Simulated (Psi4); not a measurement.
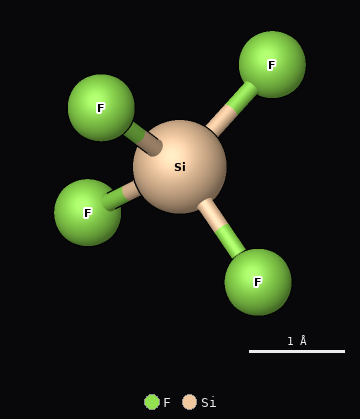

Fig. 1: The structure as given in the input (ball-and-stick view, seen at a tilt). Bond lengths as drawn: F–Si 1.56 Å.

SiF4: single-point calculation

- system: SiF4, SMILES F[Si](F)(F)F
- method: TPSSh/def2-SVP, RKS, dispersion D3(BJ) (Psi4 1.11)

The geometry comes from this level: PBE0-D4/def2-TZVP.

Input (calc.in):
```
memory 1600 MB

molecule system {
  0 1
  F
  Si 1 r2
  F 2 r3 1 a3
  F 2 r4 1 a4 3 d4
  F 2 r5 1 a5 3 d5

  r2 = 1.561773
  r3 = 1.561777
  a3 = 109.46955
  r4 = 1.561773
  a4 = 109.472
  d4 = -120.00035
  r5 = 1.561779
  a5 = 109.47197
  d5 = 120.00071
  symmetry c1
}


energy('tpssh-d3bj2b/def2-SVP')
print_variables()
```

Machine: 1 thread of Intel Xeon (Sapphire Rapids), 32 GiB of memory available, shared host.

Run as:
```bash
psi4 -i calc.in -o calc.out -n 1
```

Output:
```
Psi4 1.11 release

   => Loading Basis Set <=

    Name: DEF2-SVP
    Role: ORBITAL
    Keyword: BASIS

   => TPSSH-D3(BJ): Empirical Dispersion <=

        s6 =       1.000000
        s8 =       2.238200
        a1 =       0.452900
        a2 =       4.655000

         ---------------------------------------------------------
                                   SCF
                              RKS Reference
                        1 Threads,   1525 MiB Core
         ---------------------------------------------------------

  ==> Geometry <==

    Molecular point group: c1
    Full point group: C1

    Geometry (in Angstrom), charge = 0, multiplicity = 1:

       Center              X                  Y                   Z               Mass
    ------------   -----------------  -----------------  -----------------  -----------------
         F           -0.000000093025    -0.000000095848    -1.561772942657    18.998403162730
         SI          -0.000000093025    -0.000000095848     0.000000057343    27.976926534650
         F           -0.000000093025    -1.472472751226     0.520549456434    18.998403162730
         F           -1.275171777619     0.736231005660     0.520611086338    18.998403162730
         F            1.275172100658     0.736241982558     0.520612315441    18.998403162730

  Running in c1 symmetry.

  Rotational constants: A =      0.13642  B =      0.13642  C =      0.13642 [cm^-1]
  Rotational constants: A =   4089.80958  B =   4089.68766  C =   4089.67917 [MHz]
  Nuclear repulsion =  271.610953926185402

  Charge       = 0
  Multiplicity = 1
  Electrons    = 50
  Nalpha       = 25
  Nbeta        = 25

  ==> Algorithm <==

  SCF Algorithm Type is DF.
  DIIS enabled.
  MOM disabled.
  Fractional occupation disabled.
  Guess Type is SAD.
  Energy threshold   = 1.00e-06
  Density threshold  = 1.00e-06
  Integral threshold = 1.00e-12

  ==> Primary Basis <==

  Basis Set: DEF2-SVP
    Blend: DEF2-SVP
    Number of shells: 32
    Number of basis functions: 74
    Number of Cartesian functions: 79
    Spherical Harmonics?: true
    Max angular momentum: 2

  ==> DFT Potential <==

   => LibXC <=

    Version 7.1.2

   => Composite Functional: TPSSH-D3BJ2B <=

    TPSSh-d3bj2b Hyb-GGA Exchange-Correlation Functional

    Deriv               =              1
    GGA                 =           TRUE
    Meta                =           TRUE

    Exchange Hybrid     =           TRUE
    MP2 Hybrid          =          FALSE

   => Exchange Functionals <=

    0.9000   Tao, Perdew, Staroverov & Scuseria

   => Exact (HF) Exchange <=

    0.1000               HF

   => Correlation Functionals <=

    1.0000   Tao, Perdew, Staroverov & Scuseria

   => LibXC Density Thresholds  <==

    XC_HYB_MGGA_XC_TPSSH:  1.00E-15

   => Molecular Quadrature <=

    Radial Scheme          =       TREUTLER
    Pruning Scheme         =           NONE
    Nuclear Scheme         =       TREUTLER

    Blocking Scheme        =         OCTREE
    BS radius alpha        =              1
    Pruning alpha          =              1
    Radial Points          =             75
    Spherical Points       =            302
    Total Points           =         108962
    Total Blocks           =            891
    Max Points             =            254
    Max Functions          =             72
    Weights Tolerance      =       1.00E-15

   => Loading Basis Set <=

    Name: (DEF2-SVP AUX)
    Role: JKFIT
    Keyword: DF_BASIS_SCF

  ==> Integral Setup <==

  DFHelper Memory: AOs need 0.020 GiB; user supplied 0.682 GiB.
  SCF_SUBTYPE=INCORE selected. In-core MEM_DF algorithm will be used.
  Using in-core AOs.

  ==> MemDFJK: Density-Fitted J/K Matrices <==

    J tasked:                   Yes
    K tasked:                   Yes
    wK tasked:                   No
    Memory [MiB]:               698
    Algorithm:                 Core
    Schwarz Cutoff:           1E-12
    Mask sparsity (%):       0.9496
    Fitting Condition:        1E-10

   => Auxiliary Basis Set <=

  Basis Set: (DEF2-SVP AUX)
    Blend: DEF2-UNIVERSAL-JKFIT
    Number of shells: 138
    Number of basis functions: 436
    Number of Cartesian functions: 527
    Spherical Harmonics?: true
    Max angular momentum: 4

  Cached 100.0% of DFT collocation blocks in 0.435 [GiB].

  Minimum eigenvalue in the overlap matrix is 3.7853574739E-02.
  Reciprocal condition number of the overlap matrix is 1.1123615669E-02.
    Using symmetric orthogonalization.

  ==> Pre-Iterations <==

  SCF Guess: Superposition of Atomic Densities via on-the-fly atomic UHF (no occupation information).

   -------------------------
    Irrep   Nso     Nmo
   -------------------------
     A         74      74
   -------------------------
    Total      74      74
   -------------------------

  ==> Iterations <==

                           Total Energy        Delta E     RMS |[F,P]|

   @DF-RKS iter SAD:  -688.27785987955235   -6.88278e+02   0.00000e+00
   @DF-RKS iter   1:  -688.56222730395825   -2.84367e-01   8.85563e-03 ADIIS/DIIS
   @DF-RKS iter   2:  -688.40670487049294    1.55522e-01   1.29895e-02 ADIIS/DIIS
   @DF-RKS iter   3:  -688.69392941002798   -2.87225e-01   4.35722e-04 ADIIS/DIIS
   @DF-RKS iter   4:  -688.69430663203343   -3.77222e-04   4.33348e-05 DIIS
   @DF-RKS iter   5:  -688.69430950335197   -2.87132e-06   6.21851e-06 DIIS
   @DF-RKS iter   6:  -688.69430957549400   -7.21420e-08   6.66838e-07 DIIS
  Energy and wave function converged.

  ==> Post-Iterations <==

   Electrons on quadrature grid:
      Ntotal   =   50.0000256879 ; deviation = 2.569e-05

    Orbital Energies [Eh]
    ---------------------

    Doubly Occupied:

       1A    -66.138168     2A    -24.639930     3A    -24.639821
       4A    -24.639819     5A    -24.639815     6A     -5.365716
       7A     -3.718091     8A     -3.718091     9A     -3.718091
      10A     -1.216775    11A     -1.178952    12A     -1.178949
      13A     -1.178948    14A     -0.585988    15A     -0.518206
      16A     -0.518203    17A     -0.518198    18A     -0.461466
      19A     -0.461456    20A     -0.453183    21A     -0.453173
      22A     -0.453173    23A     -0.416746    24A     -0.416743
      25A     -0.416734

    Virtual:

      26A      0.012441    27A      0.105440    28A      0.105442
      29A      0.105452    30A      0.241334    31A      0.373539
      32A      0.373540    33A      0.373544    34A      0.506048
      35A      0.506052    36A      0.793367    37A      0.793374
      38A      0.793375    39A      1.138008    40A      1.138020
      41A      1.138021    42A      1.148056    43A      1.148066
      44A      1.193748    45A      1.193753    46A      1.193760
      47A      1.202184    48A      1.323183    49A      1.323203
      50A      1.323208    51A      1.632231    52A      1.632253
      53A      1.632257    54A      1.852227    55A      2.959461
      56A      2.959467    57A      2.959476    58A      3.005080
      59A      3.005090    60A      3.005135    61A      3.006500
      62A      3.006586    63A      3.008798    64A      3.008851
      65A      3.008907    66A      3.174405    67A      3.174415
      68A      3.174450    69A      3.360554    70A      3.371216
      71A      3.371236    72A      3.606522    73A      3.606543
      74A      3.606562

    Final Occupation by Irrep:
              A
    DOCC [    25 ]
    NA   [    25 ]
    NB   [    25 ]

  @DF-RKS Final Energy:  -688.69430957549400

   => Energetics <=

    Nuclear Repulsion Energy =            271.6109539261854025
    One-Electron Energy =               -1498.4789572285371833
    Two-Electron Energy =                 595.1014827228073045
    DFT Exchange-Correlation Energy =     -56.9250836553744222
    Empirical Dispersion Energy =          -0.0027053405750130
    VV10 Nonlocal Energy =                  0.0000000000000000
    Total Energy =                       -688.6943095754940032

Computation Completed

Properties will be evaluated at   0.000000,   0.000000,   0.000000 [a0]

Properties computed using the SCF density matrix

 Multipole Moments:

 ------------------------------------------------------------------------------------
     Multipole            Electronic (a.u.)      Nuclear  (a.u.)        Total (a.u.)
 ------------------------------------------------------------------------------------

 L = 1.  Multiply by 2.5417464519 to convert [e a0] to [Debye]
 Dipole X            :          0.0000091           -0.0000001            0.0000090
 Dipole Y            :         -0.0000145           -0.0000001           -0.0000146
 Dipole Z            :          0.0000376            0.0000001            0.0000377
 Magnitude           :                                                    0.0000414

 ------------------------------------------------------------------------------------

	total time  =          6 seconds =       0.10 minutes

  Variable Map:
  ----------------------------------------------------------------------------
  "CURRENT ENERGY"                            =>    -688.694309575494
  "CURRENT REFERENCE ENERGY"                  =>    -688.694309575494
  "DD SOLVATION ENERGY"                       =>       0.000000000000
  "DFT FUNCTIONAL TOTAL ENERGY"               =>    -688.691604234919
  "DFT TOTAL ENERGY"                          =>    -688.694309575494
  "DFT VV10 ENERGY"                           =>       0.000000000000
  "DFT XC ENERGY"                             =>     -56.925083655374
  "DISPERSION CORRECTION ENERGY"              =>      -0.002705340575
  "GRID ELECTRONS ALPHA"                      =>      25.000012843972
  "GRID ELECTRONS BETA"                       =>      25.000012843972
  "GRID ELECTRONS TOTAL"                      =>      50.000025687945
  "NUCLEAR REPULSION ENERGY"                  =>     271.610953926185
  "ONE-ELECTRON ENERGY"                       =>   -1498.478957228537
  "PCM POLARIZATION ENERGY"                   =>       0.000000000000
  "PE ENERGY"                                 =>       0.000000000000
  "SCF ITERATION ENERGY"                      =>    -688.694309575494
  "SCF ITERATIONS"                            =>       6.000000000000
  "SCF TOTAL ENERGY"                          =>    -688.694309575494
  "TPSSH-D3(BJ) DISPERSION CORRECTION ENERGY" =>      -0.002705340575
  "TWO-ELECTRON ENERGY"                       =>     595.101482722807
  "XC GRID RADIAL POINTS"                     =>      75.000000000000
  "XC GRID SPHERICAL POINTS"                  =>     302.000000000000
  "XC GRID TOTAL POINTS"                      =>  108962.000000000000

  Array Variable Map:
  ----------------------------------------------------------------------------
  "CURRENT DIPOLE"                            =>       0.000008979317 ... 0.000037706312 1 by 3
  "SCF DIPOLE"                                =>       0.000008979317 ... 0.000037706312 1 by 3
  "SCF TOTAL ENERGIES"                        =>    -688.277859879552 ... -688.694309575494 1 by 7

    Psi4 run time: 0:00:06.50
```

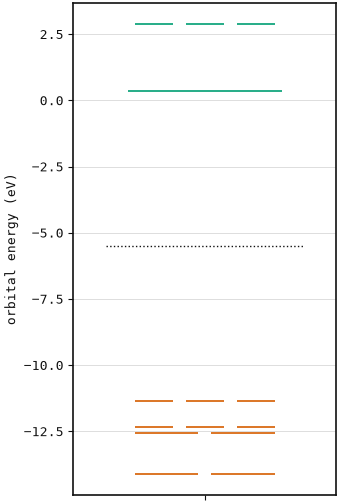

Fig. 2: Orbital energies near the frontier; the dotted line parts filled from empty levels, and levels within 0.02 eV of each other stand side by side. Highest filled −11.34 eV, lowest empty 0.34 eV, 11.68 eV apart.

Summary:

```json
{"quantity": "outcome", "value": "converged"}
{"quantity": "total energy", "value": "−688.694310 hartree"}
{"quantity": "dispersion energy", "value": "−0.002705 hartree"}
{"quantity": "basis functions", "value": "74"}
{"quantity": "HOMO", "value": "−11.34 eV"}
{"quantity": "LUMO", "value": "0.34 eV"}
{"quantity": "dipole moment", "value": "0.00 D"}
{"quantity": "wall time", "value": "8.1 s"}
{"quantity": "peak memory", "value": "0.68 GiB"}
```
